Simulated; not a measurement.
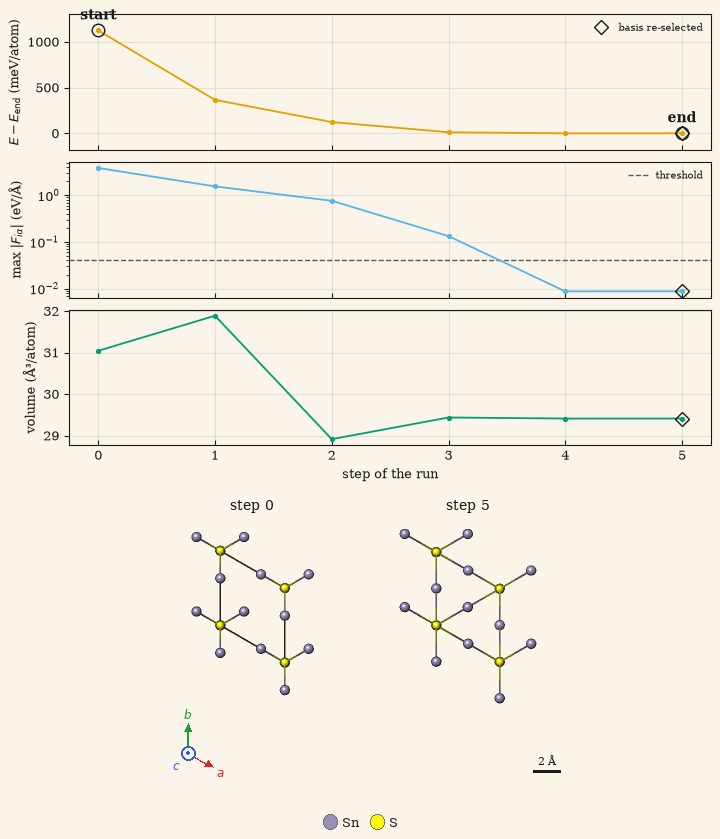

First and last geometry of a relaxation of crystalline Sn4S (a generated structure, set up in I-43m) (coarse preliminary run), with the history of the run. Style: ball-and-stick. Shown: the cell of the calculation, along the c axis.

Computed with an electronic-structure code, DFT PBE, scalar-relativistic, plane waves, PAW. Settings: plane-wave cutoff 420 eV; k-point mesh 4 × 4 × 4; occupations gaussian; smearing width 0.1 eV; no spin polarisation; cell and atoms relaxed; force threshold 0.04 eV/Å; at most 70 steps.

**What do the curves and the structures tell?**

It converged. The energy falls by 1124 meV per atom in 4 accepted moves (5 points after the start). The largest force component goes from 3.9 to 0.0087 eV/Å. The pressure goes from 15.94 to −0.01 GPa. The SCF was repeated once at an unchanged geometry on a basis and grid sized afresh for the cell, which shifted the energy by 0.2 meV per atom at most. The largest moves relative to the cell, 0.73 Å, are those of Sn atoms. S stays in place. The volume changes by −5.3 %, with a = b = c 5.864 → 5.759 Å (−1.8 %). Among the contacts that change: S–Sn 3.698 → 2.898 Å, S–Sn 2.166 → 2.861 Å. New near contacts form: S–Sn (3.70 → 2.90 Å). The space group, which depends on the tolerance, stays I-43m (No. 217). The run took 27 s on 1 thread of Arm Neoverse V1, on a shared host, peak memory 0.36 GiB.

| step | E − E(0), meV/atom | largest force component, eV/Å | pressure, GPa | volume, Å³/atom | note |
| --- | --- | --- | --- | --- | --- |
| 0 | 0.00 | 3.8658 | 15.94 | 31.043 |  |
| 1 | -758.82 | 1.5527 | 4.13 | 31.888 |  |
| 2 | -1001.18 | 0.7635 | 3.74 | 28.914 |  |
| 3 | -1112.58 | 0.1335 | 0.46 | 29.436 |  |
| 4 | -1124.50 | 0.0087 | 0.02 | 29.411 |  |
| 5 | -1124.26 | 0.0087 | -0.01 | 29.411 | same geometry, new basis |
